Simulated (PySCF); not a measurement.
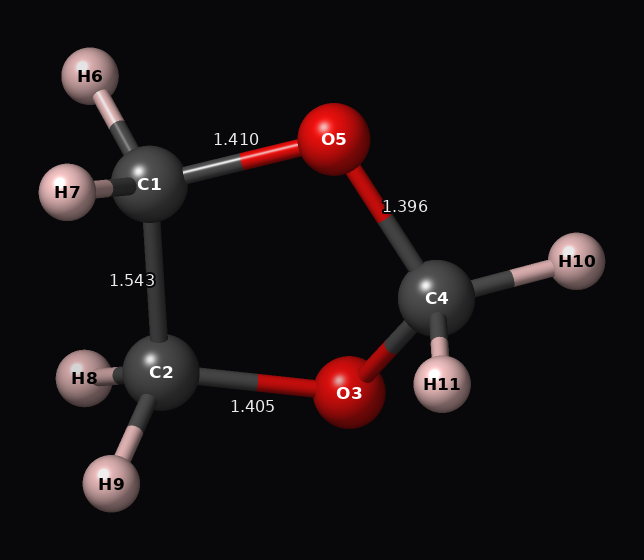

Bond lengths are marked in Å; every bond is drawn as one stick. Computed geometry: PBE0-D3(BJ)/def2-SVP optimisation. No frequency run is at hand to confirm it as a minimum.

Question: Assign a bond order to each marked bond.

Answer: C1–C2 single; C1–O5 single; C2–O3 single; C4–O5 single.

Question: Give the structure as SMILES.

Answer: C1COCO1

The PBE0-D3(BJ)/def2-SVP geometry optimisation behind this (11 atoms in its input) took 15 s (wall time) on one thread of Arm Neoverse V1, with a peak memory of 0.41 GiB. The host was shared, so the time is rough.
